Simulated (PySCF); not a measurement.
# C5H7FGaN: NMR shielding calculation

C5H7FGaN, SMILES [F][GaH2-][n+]1ccccc1, computed with GIAO PBE0/pcSseg-1 NMR shielding, non-relativistic, gas phase (PySCF 2.14.0).

The geometry comes from this level: GFN2-xTB. Figures and captions count atoms from 1; the log counts them from 0 in places.

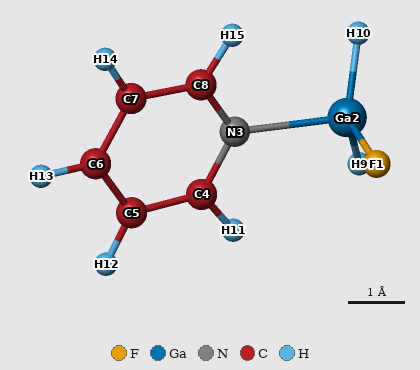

The input geometry (ball-and-stick view, seen at a tilt; atoms are numbered from 1 in the order of the input). Sticks mark near contacts. Bond lengths as drawn: C–C 1.38 to 1.39 Å, C–H 1.08 Å, C–N 1.33 Å, F–Ga 1.75 Å, Ga–H 1.54 Å and Ga–N 2.09 Å.

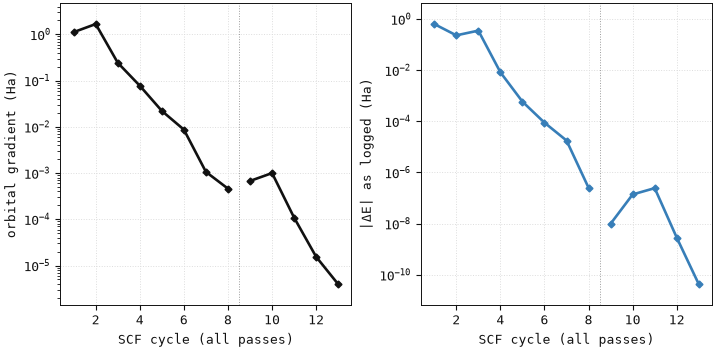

Convergence of the self-consistent field: orbital gradient and size of the energy change against the SCF cycle. The dotted line marks the change from a coarse to the final integration grid. The first 8 cycles use a coarse grid, the final grid takes over at cycle 9, and the field converges after 13 cycles in all.

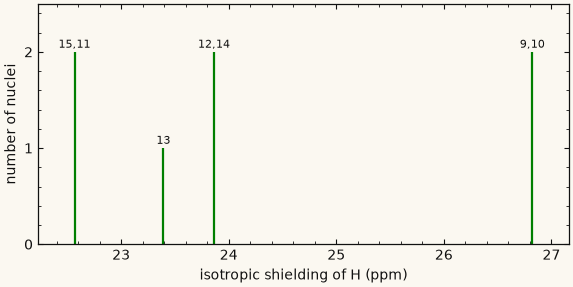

Isotropic shieldings of the hydrogen nuclei in this fixed geometry, labelled by atom number; shielding grows to the right, so chemical shift grows to the left. The least shielded is H15 (22.6 ppm), the most shielded H10 (26.8 ppm).

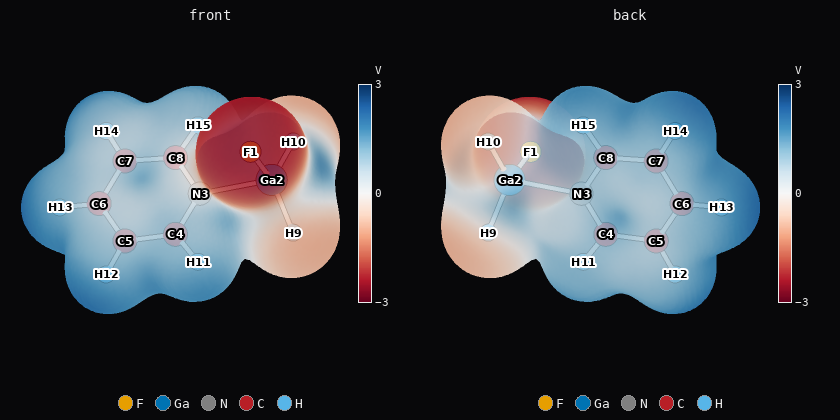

The molecular electrostatic potential painted on the density surface at 0.004 e/bohr³, seen at a tilt and from behind; red is negative and blue positive. A positive charge is drawn to the negative regions and a negative charge to the positive ones. Its dipole moment is 7.39 D.

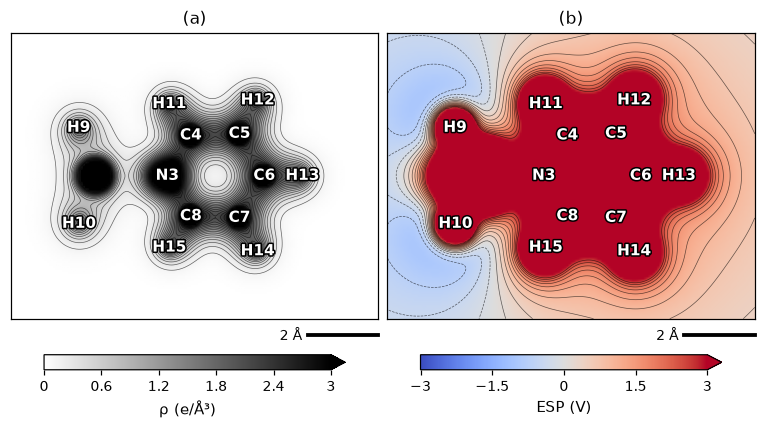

(a) electron density; (b) molecular electrostatic potential on the plane of atoms C6, C5 and H12. Atoms in the plane: N, C and H. C–N (1.33 Å): ρ is about 2.5 e/Å³ halfway. C–C (1.38 Å): ρ is about 2.1 e/Å³ halfway. C–H (1.08 Å): ρ at the midpoint is about 2.1 e/Å³.

The input that produced these results follows, with the program's output.

**Input file**
```
{"job": {"kind": "nmr", "xc": "PBE0", "basis": "pcSseg-1"}, "charge": 0, "multiplicity": 1}
F      2.604665    -0.696537     1.551719
Ga     2.608198    -0.091698    -0.092040
N      0.531118     0.050797    -0.208520
C     -0.180281    -1.022212    -0.523191
C     -1.555737    -1.060042    -0.380090
C     -2.200760     0.063550     0.116024
C     -1.446374     1.177973     0.452711
C     -0.075468     1.125198     0.275537
H      2.954466    -1.186393    -1.117320
H      3.077571     1.371478    -0.175210
H      0.391747    -1.865408    -0.895946
H     -2.107709    -1.947977    -0.644709
H     -3.272777     0.068538     0.244028
H     -1.911183     2.066347     0.849973
H      0.578111     1.954377     0.525122
```

The first line tells a small driver script what to run in PySCF; the rest is the geometry in Å.

Launched with:
```bash
OMP_NUM_THREADS=1 python <driver script> task.json out
```

**What the program printed**
```
coarse grid: 61040 points
cycle   1  E = -2273.2272268510  dE =  6.379e-01  |g| = 1.116e+00  |ddm| = 3.742e+00
cycle   2  E = -2272.9967055300  dE =  2.305e-01  |g| = 1.671e+00  |ddm| = 1.794e+00
cycle   3  E = -2273.3490829411  dE = -3.524e-01  |g| = 2.428e-01  |ddm| = 1.336e+00
cycle   4  E = -2273.3573524431  dE = -8.270e-03  |g| = 7.740e-02  |ddm| = 1.969e-01
cycle   5  E = -2273.3579419400  dE = -5.895e-04  |g| = 2.209e-02  |ddm| = 5.029e-02
cycle   6  E = -2273.3580306917  dE = -8.875e-05  |g| = 8.695e-03  |ddm| = 2.068e-02
cycle   7  E = -2273.3580484875  dE = -1.780e-05  |g| = 1.060e-03  |ddm| = 9.194e-03
cycle   8  E = -2273.3580487395  dE = -2.520e-07  |g| = 4.604e-04  |ddm| = 1.557e-03
final grid: 129536 points
cycle   9  E = -2273.3581663118  dE =  9.944e-09  |g| = 6.750e-04  |ddm| = 1.732e-03
cycle  10  E = -2273.3581661731  dE =  1.387e-07  |g| = 9.998e-04  |ddm| = 1.293e-03
cycle  11  E = -2273.3581664176  dE = -2.445e-07  |g| = 1.086e-04  |ddm| = 8.366e-04
cycle  12  E = -2273.3581664204  dE = -2.835e-09  |g| = 1.544e-05  |ddm| = 9.326e-05
cycle  13  E = -2273.3581664204  dE = -4.275e-11  |g| = 3.943e-06  |ddm| = 1.432e-05
converged SCF energy = -2273.3581664204

GIAO shielding tensors (ppm)
atom      isotropic    diamagn.    paramagn.     s11        s22        s33       span
  0 F      388.521     477.550     -89.029    311.361    362.647    491.553    180.192
  1 Ga    1452.001    2637.312   -1185.311   1293.099   1386.915   1675.990    382.891
  2 N      -28.509     335.727    -364.236   -217.707   -145.260    277.441    495.149
  3 C       31.719     251.276    -219.557    -74.257     16.032    153.381    227.638
  4 C       55.749     257.007    -201.258    -56.280     44.086    179.439    235.719
  5 C       39.661     253.702    -214.042    -78.202     12.228    184.956    263.159
  6 C       55.747     257.008    -201.261    -56.301     44.101    179.441    235.742
  7 C       31.685     251.297    -219.612    -74.325     16.004    153.376    227.701
  8 H       26.821      28.638      -1.817     20.075     22.290     38.099     18.024
  9 H       26.824      28.643      -1.819     20.080     22.286     38.106     18.026
 10 H       22.568      31.242      -8.674     17.181     21.891     28.631     11.451
 11 H       23.863      30.359      -6.496     20.734     23.928     26.928      6.195
 12 H       23.394      29.602      -6.209     20.355     23.304     26.522      6.168
 13 H       23.864      30.363      -6.499     20.733     23.928     26.930      6.197
 14 H       22.566      31.245      -8.679     17.177     21.879     28.643     11.466
```

**Results in brief**

| quantity | value |
| --- | --- |
| outcome | converged |
| total energy | −2273.358166 hartree |
| HOMO | −7.53 eV |
| LUMO | −2.12 eV |
| dipole moment | 7.39 D |
| isotropic shielding, F | 388.5 ppm |
| isotropic shielding, Ga | 1452.0 ppm |
| isotropic shielding, N | −28.5 ppm |
| isotropic shielding, C | 31.7 to 55.7 ppm |
| isotropic shielding, H | 22.6 to 26.8 ppm |
| hardware | 1 CPU thread, shared host |
| wall time | 66 s |
| peak memory | 0.93 GiB |

**Remarks**

Spin–orbit coupling is left out, which matters for the heavy atoms.

Hardware used: one thread of Arm Neoverse N1. The machine was shared with other jobs.
